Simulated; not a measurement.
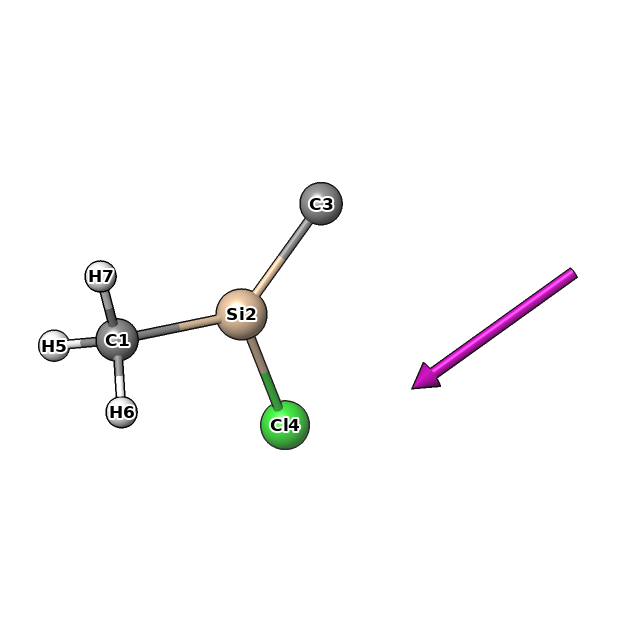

The arrow beside the molecule shows the direction of the dipole moment, from the negative to the positive end (its length means nothing). Computed geometry: PBE0-D4/def2-TZVP optimisation. No frequency run is at hand to confirm it as a minimum. Level of theory: RKS PBE0-D4/def2-TZVP.

Q: Estimate the dipole moment.

A: 3.78 D; it points from the side of C3 to the side of H5, H6 (the outermost atoms at the two ends).

Cost: a run of the PBE0-D4/def2-TZVP calculation behind this (7 atoms in its input) needed 46 s of wall time on 2 threads of Intel Xeon Platinum 8259CL. The host was shared, and the program was a development build.
